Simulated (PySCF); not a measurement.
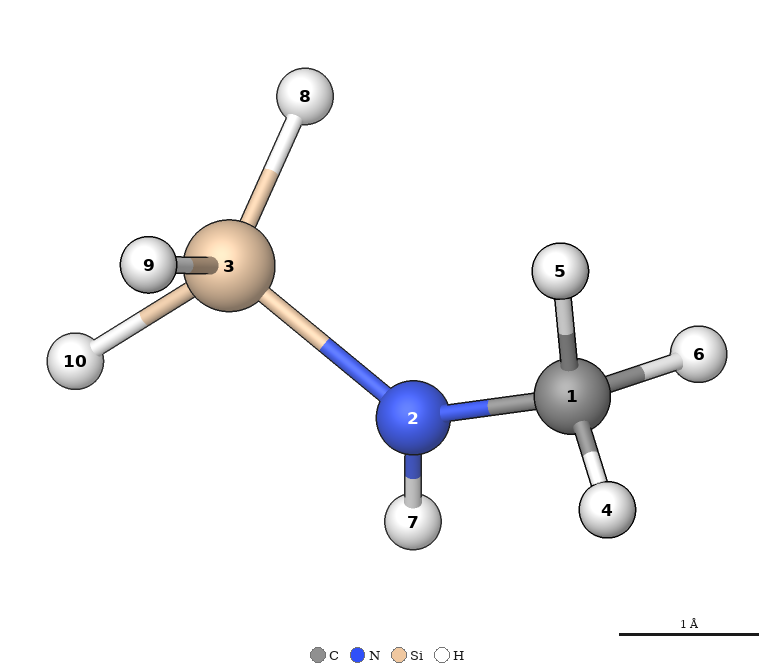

Numbered structure. Geometry: a frame of a GFN2-xTB molecular-dynamics simulation, not a minimum.

Give the bond lengths.

```json
{"bond": "C1–N2", "length (Å)": "1.353", "order": "single"}
{"bond": "C1–H4", "length (Å)": "1.039", "order": "single"}
{"bond": "C1–H5", "length (Å)": "1.128", "order": "single"}
{"bond": "C1–H6", "length (Å)": "1.190", "order": "single"}
{"bond": "N2–Si3", "length (Å)": "1.735", "order": "single"}
{"bond": "N2–H7", "length (Å)": "1.062", "order": "single"}
{"bond": "Si3–H8", "length (Å)": "1.494", "order": "single"}
{"bond": "Si3–H9", "length (Å)": "1.428", "order": "single"}
{"bond": "Si3–H10", "length (Å)": "1.484", "order": "single"}
```

The PBE0/pcSseg-1 NMR shielding run behind this (10 atoms in its input) took 10 s of wall time on one thread (processor not recorded).
